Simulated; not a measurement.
## AlH₂Cl₂F: nudged elastic band

System: AlH₂Cl₂F.
Method: RKS revPBE-D4/6-31G*.

It belongs to a series of runs on one base structure; here: band between the two ends. Figures and captions count atoms from 1; the log counts them from 0 in places.

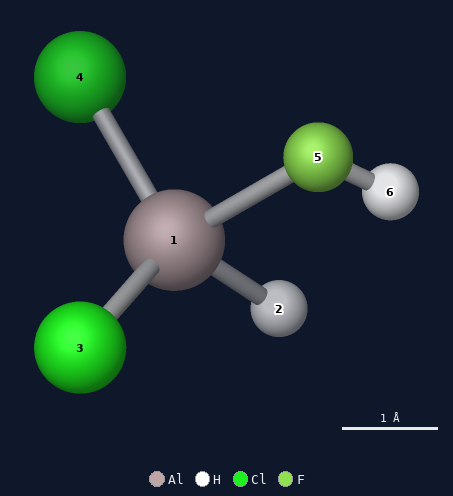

Figure 1. The input geometry (ball-and-stick view, seen at a tilt; atoms are numbered from 1 in the order of the input). Sticks mark near contacts.

The input:
```yaml
crystal:
  periodic: [false, false, false]
  atoms:
    - { symbol: Al, position_ang: [0.010773, 0.034315, 0.065677] }
    - { symbol: H, position_ang: [0.008511, 0.561005, 1.575608] }
    - { symbol: Cl, position_ang: [1.82377, 0.101819, -1.039589] }
    - { symbol: Cl, position_ang: [-1.813908, 0.035781, -1.022313] }
    - { symbol: F, position_ang: [0.04858, -1.901834, 0.774629] }
    - { symbol: H, position_ang: [0.050073, -1.729585, 1.717988] }
basis:
  gaussian: { orbitals: "6-31G*" }
hamiltonian:
  xc: revpbe
  dispersion: d4
neb:
  order_check: false
  images: 9
  f_tol: 0.05
  max_iterations: 60
  final_atoms:
    - { symbol: Al, position_ang: [0.02225702, -0.7229291, -0.36911393] }
    - { symbol: H, position_ang: [0.01659675, 0.20499286, 1.88212604] }
    - { symbol: Cl, position_ang: [1.82018899, 0.25981874, -0.82548439] }
    - { symbol: Cl, position_ang: [-1.81432208, 0.19390166, -0.80844035] }
    - { symbol: F, position_ang: [0.05335132, -2.30413168, 0.15022328] }
    - { symbol: H, position_ang: [0.02972702, -0.53015147, 2.04268934] }
  initial_path:
    images:
      - { positions_ang: [[0.010773, 0.034315, 0.065677], [0.008511, 0.561005, 1.575608], [1.82377, 0.101819, -1.039589], [-1.813908, 0.035781, -1.022313], [0.04858, -1.901834, 0.774629], [0.050073, -1.729585, 1.717988]] }
      - { positions_ang: [[0.00827881, 0.02816373, 0.0535703], [0.00669543, 0.44547395, 1.64349365], [1.84478243, 0.08572277, -1.05384607], [-1.83783614, 0.03049964, -1.03959309], [0.05640508, -1.89932886, 0.7422226], [0.04947339, -1.58903023, 1.72615263]] }
      - { positions_ang: [[0.00578461, 0.02201247, 0.04146359], [0.00487987, 0.32994289, 1.71137929], [1.86579486, 0.06962654, -1.06810315], [-1.86176429, 0.02521828, -1.05687318], [0.06423017, -1.89682372, 0.7098162], [0.04887378, -1.44847546, 1.73431726]] }
      - { positions_ang: [[0.00329042, 0.0158612, 0.02935689], [0.0030643, 0.21441184, 1.77926494], [1.88680729, 0.05353031, -1.08236022], [-1.88569243, 0.01993692, -1.07415328], [0.07205525, -1.89431858, 0.67740979], [0.04827417, -1.30792069, 1.74248188]] }
      - { positions_ang: [[0.00079623, 0.00970993, 0.01725018], [0.00124874, 0.09888079, 1.84715058], [1.90781972, 0.03743408, -1.0966173], [-1.90962058, 0.01465556, -1.09143337], [0.07988034, -1.89181343, 0.64500339], [0.04767456, -1.16736592, 1.75064651]] }
      - { positions_ang: [[-0.00169796, 0.00355866, 0.00514348], [-0.00056683, -0.01665027, 1.91503623], [1.92883214, 0.02133785, -1.11087437], [-1.93354872, 0.00937419, -1.10871346], [0.08770542, -1.88930829, 0.61259699], [0.04707494, -1.02681115, 1.75881114]] }
      - { positions_ang: [[0.00309303, -0.14173889, -0.069708], [0.00286589, 0.02767836, 1.90845419], [1.90710351, 0.06903403, -1.05379638], [-1.90970339, 0.04627969, -1.04865884], [0.0808346, -1.97227297, 0.52012225], [0.04360536, -0.92747921, 1.81558678]] }
      - { positions_ang: [[0.00788403, -0.28703644, -0.14455948], [0.0062986, 0.07200698, 1.90187215], [1.88537488, 0.1167302, -0.99671838], [-1.88585807, 0.08318518, -0.98860421], [0.07396378, -2.05523765, 0.4276475], [0.04013577, -0.82814728, 1.87236242]] }
      - { positions_ang: [[0.01267502, -0.432334, -0.21941097], [0.00973132, 0.11633561, 1.89529012], [1.86364625, 0.16442638, -0.93964039], [-1.86201274, 0.12009068, -0.92854959], [0.06709296, -2.13820232, 0.33517276], [0.03666619, -0.72881534, 1.92913806]] }
      - { positions_ang: [[0.01746602, -0.57763155, -0.29426245], [0.01316403, 0.16066423, 1.88870808], [1.84191762, 0.21212256, -0.88256239], [-1.83816741, 0.15699617, -0.86849497], [0.06022214, -2.221167, 0.24269802], [0.0331966, -0.62948341, 1.9859137]] }
      - { positions_ang: [[0.02225702, -0.7229291, -0.36911393], [0.01659675, 0.20499286, 1.88212604], [1.82018899, 0.25981874, -0.82548439], [-1.81432208, 0.19390166, -0.80844035], [0.05335132, -2.30413168, 0.15022328], [0.02972702, -0.53015147, 2.04268934]] }
```

Hardware: 1 thread of AMD EPYC (Zen 3), 192 GiB of memory available, shared host.

Launched with:
```bash
dft run input.yaml --threads 1 --pin off --max-ram 2048MiB --backend cpu --events-out ev --progress --plain --runs-dir out
```

Log:
```
Engine: dft, x86_64-unknown-linux-gnu
Functional definition: revPBE
  parameter kappa = 1.245
  parameter beta = 0.06672455060314922
  exchange = pbe_x(kappa = kappa, mu = beta*pi^2/3)
  correlation = pbe_c(beta = beta)
878 factors; their error is unknown
mean field evaluation 1: about -34385.1240 eV, gradient 2.8e1 eV
mean field evaluation 2: about -34383.9467 eV, gradient 4.0e1 eV
mean field evaluation 4: about -34386.9341 eV, gradient 1.0e0 eV
mean field evaluation 8: about -34386.9077 eV, gradient 1.2e-2 eV
mean field -34386.90772557 eV, -1263.6955506314 hartree, gradient 3.7e-5 eV, S^2 0.000000; 0 other end points of the search recorded, 0 dependent functions left out
the calculation of the forces begins
reference -34386.90777717 eV, -1263.6955525277 hartree; 29, 29 occupied and 47, 47 virtual orbitals, 878 factors
878 factors; their error is unknown
mean field evaluation 16: about -34374.1087 eV, gradient 9.3e1 eV
mean field -34388.17797358 eV, -1263.7422313848 hartree, gradient 1.5e-5 eV, S^2 0.000000; 0 other end points of the search recorded, 0 dependent functions left out
[... from here on the field's lines of each further geometry are left out, up to the last ...]
NEB iter   1: max|band force component| = 3.409e0 eV/Å  barrier→ = 0.9141 eV  barrier← = 2.2025 eV  Δτ_max = 0.2000 Å  (269 SCF iters)
NEB iter   2: max|band force component| = 2.153e0 eV/Å  barrier→ = 0.2031 eV  barrier← = 1.4915 eV  Δτ_max = 0.1630 Å  (268 SCF iters)
NEB iter   3: max|band force component| = 3.260e0 eV/Å  barrier→ = 0.1114 eV  barrier← = 1.3998 eV  Δτ_max = 0.0815 Å  (238 SCF iters)
NEB iter   4: max|band force component| = 3.277e-1 eV/Å  barrier→ = 0.0725 eV  barrier← = 1.3609 eV  CI = image 3  Δτ_max = 0.0548 Å  (237 SCF iters)
NEB iter   5: max|band force component| = 2.723e-1 eV/Å  barrier→ = 0.0734 eV  barrier← = 1.3618 eV  CI = image 3  Δτ_max = 0.0581 Å  (235 SCF iters)
NEB iter   6: max|band force component| = 3.965e-1 eV/Å  barrier→ = 0.0744 eV  barrier← = 1.3628 eV  CI = image 3  Δτ_max = 0.0182 Å  (236 SCF iters)
NEB iter   7: max|band force component| = 2.263e-1 eV/Å  barrier→ = 0.0745 eV  barrier← = 1.3629 eV  CI = image 3  Δτ_max = 0.0132 Å  (232 SCF iters)
the calculation of the forces begins
reference -34388.16240181 eV, -1263.7416591327 hartree; 29, 29 occupied and 47, 47 virtual orbitals, 878 factors
878 factors; their error is unknown
mean field -34386.82660393 eV, -1263.6925694664 hartree, gradient 2.2e-5 eV, S^2 0.000000; 1 other end points of the search recorded, 0 dependent functions left out
the calculation of the forces begins
reference -34386.82665659 eV, -1263.6925714014 hartree; 29, 29 occupied and 47, 47 virtual orbitals, 878 factors
NEB iter   8: max|band force component| = 3.901e-2 eV/Å  barrier→ = 0.0744 eV  barrier← = 1.3628 eV  CI = image 3  Δτ_max = 0.0000 Å  (421 SCF iters)
```

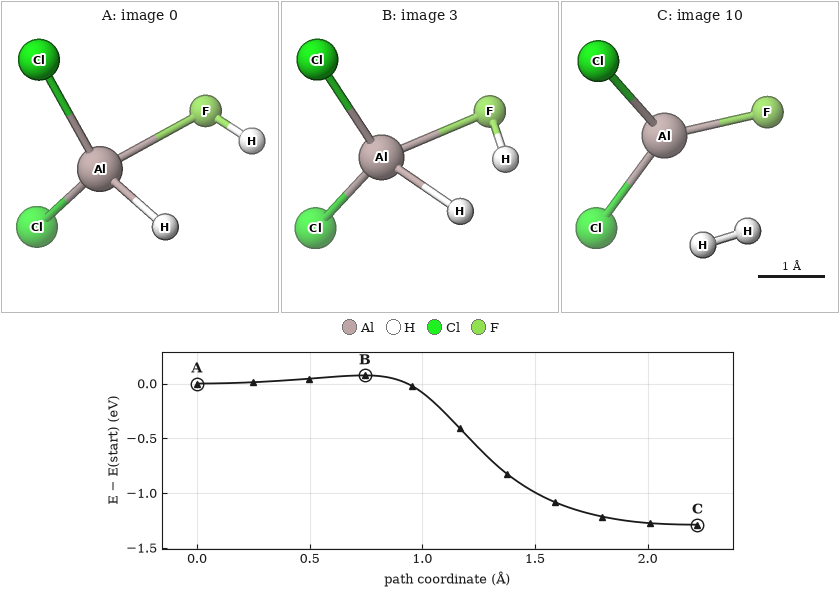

Figure 2. Images of the last band (counted from 0; ball-and-stick, seen at a tilt) above the energy along the path; the line is a cubic interpolation that uses the forces. The highest image is number 3, 0.074 eV above the start and 1.363 eV above the end (the climbing image); the end lies 1.288 eV below the start. The path is 2.22 Å long. The band converged in 8 iterations.

```
Total energy: -34387.16245100 eV, -1263.7049116184 hartree
Atom 0 at     0.015768    -0.175299    -0.007786 Å, force    -0.012098    -0.004700    -0.006266 eV/Å
Atom 1 at     0.016200     0.137836     1.637379 Å, force     0.002826     0.004652     0.005897 eV/Å
Atom 2 at     1.838935     0.161704    -1.010003 Å, force     0.003563    -0.000223    -0.000309 eV/Å
Atom 3 at    -1.829847     0.096417    -0.989689 Å, force     0.002913     0.000503    -0.001040 eV/Å
Atom 4 at     0.048479    -1.926900     0.839193 Å, force     0.001817     0.003548    -0.006243 eV/Å
Atom 5 at     0.038263    -1.192256     1.602906 Å, force     0.000980    -0.003780     0.007961 eV/Å
Dipole moment:     0.007076    -0.173088     0.473864 e Å
this run last wrote the band of iteration 8 to [file]
```

The last band as extended XYZ (Å, eV, eV/Å):
```
6
Properties=species:S:1:pos:R:3:forces:R:3 image=0 energy=-34387.23684
Al    0.0108    0.0343    0.0657   -0.0004  -0.0013   0.0007
H     0.0085    0.5610    1.5756   -0.0001   0.0006   0.0004
Cl    1.8238    0.1018   -1.0396    0.0004  -0.0001   0.0001
Cl   -1.8139    0.0358   -1.0223   -0.0004   0.0004   0.0000
F     0.0486   -1.9018    0.7746    0.0005  -0.0010   0.0007
H     0.0501   -1.7296    1.7180   -0.0001   0.0015  -0.0020
6
Properties=species:S:1:pos:R:3:forces:R:3 image=1 energy=-34387.22499
Al    0.0120   -0.0198    0.0433   -0.0014   0.0289   0.0062
H     0.0113    0.4087    1.5959   -0.0004   0.0524  -0.0064
Cl    1.8285    0.1247   -1.0404   -0.0032  -0.0078  -0.0036
Cl   -1.8192    0.0586   -1.0223    0.0033  -0.0073  -0.0046
F     0.0493   -1.9201    0.8005    0.0001   0.0018  -0.0088
H     0.0458   -1.5506    1.6949    0.0017  -0.0680   0.0172
6
Properties=species:S:1:pos:R:3:forces:R:3 image=2 energy=-34387.19297
Al    0.0139   -0.0858    0.0201   -0.0094   0.0573   0.0099
H     0.0138    0.2678    1.6134    0.0007   0.0812  -0.0112
Cl    1.8351    0.1440   -1.0286   -0.0014  -0.0114  -0.0109
Cl   -1.8259    0.0782   -1.0093    0.0066  -0.0108  -0.0110
F     0.0492   -1.9316    0.8295    0.0009  -0.0054  -0.0105
H     0.0418   -1.3711    1.6469    0.0027  -0.1109   0.0337
6
Properties=species:S:1:pos:R:3:forces:R:3 image=3 energy=-34387.16240
Al    0.0158   -0.1753   -0.0078   -0.0121  -0.0047  -0.0063
H     0.0162    0.1378    1.6374    0.0028   0.0047   0.0059
Cl    1.8389    0.1617   -1.0100    0.0036  -0.0002  -0.0003
Cl   -1.8298    0.0964   -0.9897    0.0029   0.0005  -0.0010
F     0.0485   -1.9269    0.8392    0.0018   0.0035  -0.0062
H     0.0383   -1.1923    1.6029    0.0010  -0.0038   0.0080
6
Properties=species:S:1:pos:R:3:forces:R:3 image=4 energy=-34387.26021
Al    0.0165   -0.2682   -0.0357    0.0113  -0.5141  -0.1387
H     0.0184    0.0550    1.6736    0.0061  -0.4499   0.1858
Cl    1.8365    0.1727   -0.9964   -0.0182   0.0604   0.0732
Cl   -1.8271    0.1106   -0.9770    0.0122   0.0623   0.0688
F     0.0484   -1.9301    0.7918   -0.0027  -0.0117  -0.2796
H     0.0352   -1.0385    1.6157   -0.0089   0.8530   0.0905
6
Properties=species:S:1:pos:R:3:forces:R:3 image=5 energy=-34387.64540
Al    0.0181   -0.3648   -0.0714    0.0079  -0.9996  -0.4129
H     0.0191    0.0050    1.7133    0.0085  -0.5115   0.3999
Cl    1.8334    0.1851   -0.9811   -0.0443   0.1258   0.1495
Cl   -1.8232    0.1264   -0.9634    0.0477   0.1252   0.1510
F     0.0475   -1.9550    0.7154    0.0006  -0.2735  -0.7956
H     0.0330   -0.8953    1.6592   -0.0204   1.5336   0.5081
6
Properties=species:S:1:pos:R:3:forces:R:3 image=6 energy=-34388.06317
Al    0.0196   -0.4654   -0.1292    0.0013  -0.7828  -0.4690
H     0.0184    0.0012    1.7621    0.0004   0.0661   0.3405
Cl    1.8287    0.2134   -0.9561   -0.0342   0.1243   0.1491
Cl   -1.8193    0.1538   -0.9388    0.0408   0.1217   0.1520
F     0.0486   -2.0074    0.6153    0.0039  -0.3882  -0.6683
H     0.0317   -0.7941    1.7187   -0.0121   0.8589   0.4957
6
Properties=species:S:1:pos:R:3:forces:R:3 image=7 energy=-34388.31883
Al    0.0209   -0.5553   -0.2000    0.0001  -0.3888  -0.2971
H     0.0178    0.0387    1.8058   -0.0033   0.2082   0.1633
Cl    1.8234    0.2432   -0.9248   -0.0196   0.0700   0.1050
Cl   -1.8149    0.1815   -0.9076    0.0229   0.0684   0.1056
F     0.0502   -2.0811    0.5123    0.0035  -0.2912  -0.3700
H     0.0304   -0.7256    1.7863   -0.0036   0.3333   0.2932
6
Properties=species:S:1:pos:R:3:forces:R:3 image=8 energy=-34388.45132
Al    0.0217   -0.6265   -0.2746    0.0002  -0.1641  -0.1565
H     0.0170    0.0879    1.8461   -0.0017   0.1128   0.0759
Cl    1.8194    0.2634   -0.8948   -0.0062   0.0221   0.0525
Cl   -1.8119    0.2005   -0.8772    0.0076   0.0213   0.0521
F     0.0516   -2.1559    0.4027    0.0015  -0.1451  -0.2000
H     0.0300   -0.6679    1.8699   -0.0013   0.1531   0.1760
6
Properties=species:S:1:pos:R:3:forces:R:3 image=9 energy=-34388.51114
Al    0.0223   -0.6802   -0.3312    0.0001  -0.0459  -0.0415
H     0.0155    0.1446    1.8728   -0.0002   0.0288   0.0192
Cl    1.8179    0.2680   -0.8644   -0.0003   0.0007   0.0206
Cl   -1.8109    0.2041   -0.8459    0.0007   0.0001   0.0199
F     0.0530   -2.2311    0.2805    0.0002  -0.0493  -0.0811
H     0.0300   -0.6038    1.9602   -0.0005   0.0657   0.0630
6
Properties=species:S:1:pos:R:3:forces:R:3 image=10 energy=-34388.52522
Al    0.0223   -0.7229   -0.3691    0.0000   0.0004  -0.0005
H     0.0166    0.2050    1.8821    0.0001  -0.0131  -0.0052
Cl    1.8202    0.2598   -0.8255   -0.0024   0.0005   0.0022
Cl   -1.8143    0.1939   -0.8084    0.0024   0.0006   0.0021
F     0.0534   -2.3041    0.1502    0.0000  -0.0023  -0.0014
H     0.0297   -0.5302    2.0427   -0.0001   0.0137   0.0027
```

Summary:

| quantity | value |
| --- | --- |
| outcome | converged |
| highest image above the start | 0.074 eV |
| highest image above the end | 1.363 eV |
| wall time | 2.4 min |
| peak memory | 0.18 GiB |

Notes:

Whether the highest image is a saddle point, and of what order, was not checked.
